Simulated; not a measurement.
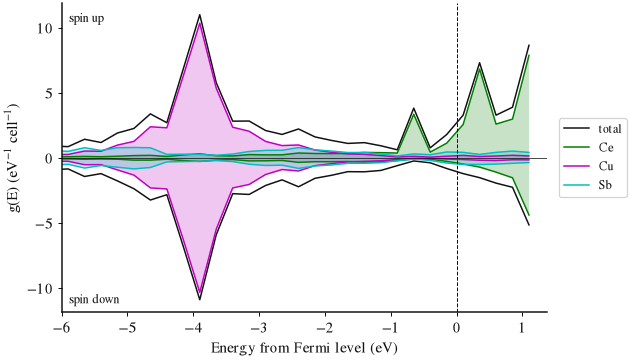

Write a caption that states what the plot shows.

Density of states of CeCu2Sb2, space group P1 (No. 1), 5 atoms in the cell, a cell with substituted atoms. Computed with an electronic-structure code: DFT with r2SCAN, PAW plane waves, spin-polarised, 5×5×3 k mesh, 500 eV cutoff, Fermi-Dirac smearing of 0.021 eV. Energies are counted from the Fermi level. The partial curves are projected on Löwdin-orthogonalised atomic shells. Spin-down states are drawn negative.

It is a metal. The density of states at the Fermi level isn't well fixed here: it changes fast, and within 0.3 eV it runs from 1.7 to 8 per eV and cell. The two spin channels differ: the cell has a net moment of 1.2 μB, with spin up in the majority.

The run may have settled in a state above the lowest, so this need not be the ground state. The structure was built from a prototype or by substitution, so it need not be a known phase. The cell is at 8 GPa in this functional.

The run behind this (5 atoms in its input) took 6.8 min (wall time) on one thread (processor not recorded). The program was a development build.
